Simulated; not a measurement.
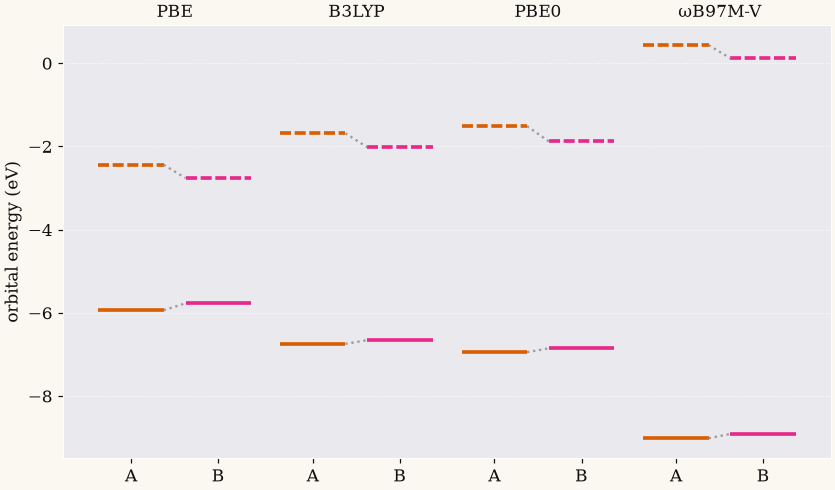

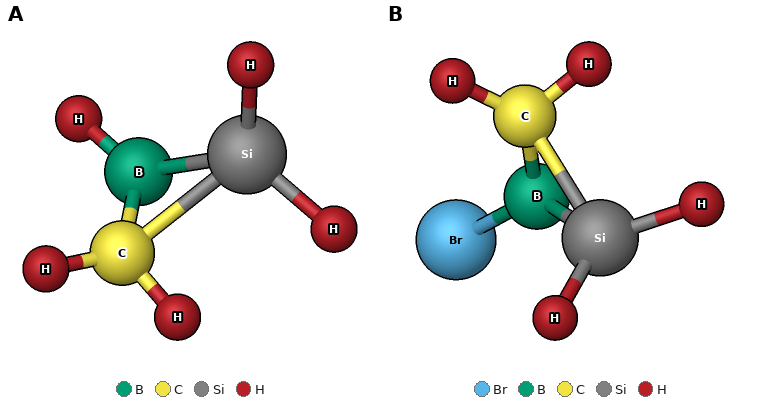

One change: A, CH₅BSi (SMILES B1C[SiH2]1), becomes B, CH₄BBrSi (SMILES BrB1C[SiH2]1). H on B is replaced by Br. HOMO (solid) and LUMO (dashed) computed in def2-TZVPP at PBE0-D4/def2-TZVP geometries, both minima by their frequencies, gas phase. Empty levels above zero depend strongly on the basis.

What does the change do to HOMO and LUMO?

Answer. PBE: the HOMO rises by 0.17 eV, the LUMO falls by 0.32 eV, and the separation goes from 3.49 to 3.01 eV. B3LYP: the HOMO rises by 0.09 eV, the LUMO falls by 0.34 eV, and the separation goes from 5.06 to 4.64 eV. PBE0: the HOMO rises by 0.09 eV, the LUMO falls by 0.37 eV, and the separation goes from 5.43 to 4.97 eV. ωB97M-V: the HOMO rises by 0.11 eV, the LUMO falls by 0.32 eV, and the separation goes from 9.45 to 9.03 eV.

Do the functionals agree on the effect?

Answer. They agree on the direction for both levels; the HOMO shift lies between 0.09 and 0.17 eV and the LUMO shift between −0.37 and −0.32 eV, while the separations themselves differ by up to 6.0 eV between functionals.
